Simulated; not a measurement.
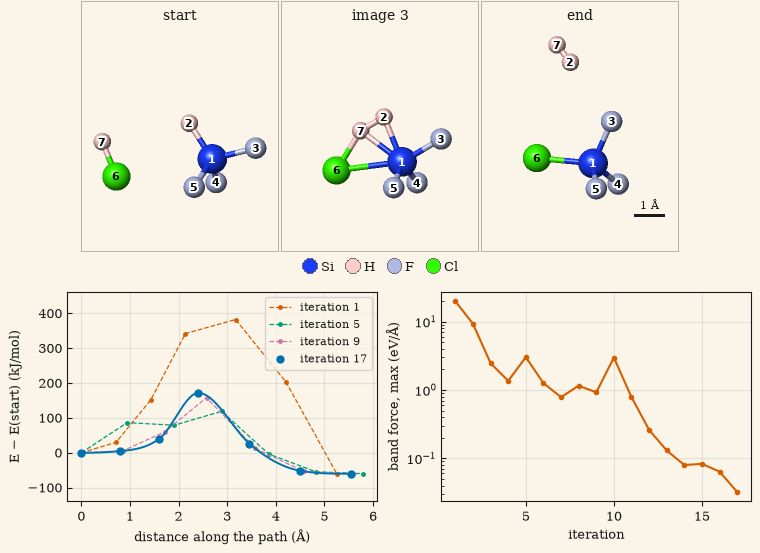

NEB run on SiH₂ClF₃, made up of SiHF₃ and HCl. Images are numbered from 0 (start) to 6 (end). The plot follows the band through its iterations. A ball-and-stick model, seen at a tilt.

Computed with an electronic-structure code, RKS B3LYP-D4/def2-SVP. Run with 5 movable images; climbing image; force threshold 0.05 eV/Å; iteration limit 60; starting path through a guess of the saddle point.

Q: Judge this run.

A: The result is final at these settings. The band converged in 17 iterations. The largest component of the band force went from 20 to 0.032 eV/Å. The climbing image converged on the top of the path. Its vibrational analysis gives one imaginary mode (990i cm⁻¹), as a transition state must have. The first iteration put the highest image at 382.3 kJ/mol. The highest point, image 3, lies 171.5 kJ/mol above the start and 231.5 kJ/mol above the end; the end is at −60.0 kJ/mol relative to the start.

Limits of the set-up: the start holds two separate molecules, 3.2 Å apart at their closest, whose relative position is a soft coordinate.

Wall-clock times: B3LYP-D4/def2-SVP vibrational analysis, 30 s; B3LYP-D4/def2-SVP path search (7 atoms), 87 s. They ran on 2 threads of Intel Xeon 6975P-C (Granite Rapids). This isn't a like-for-like benchmark. The hosts were shared with other jobs. The program was a development build.
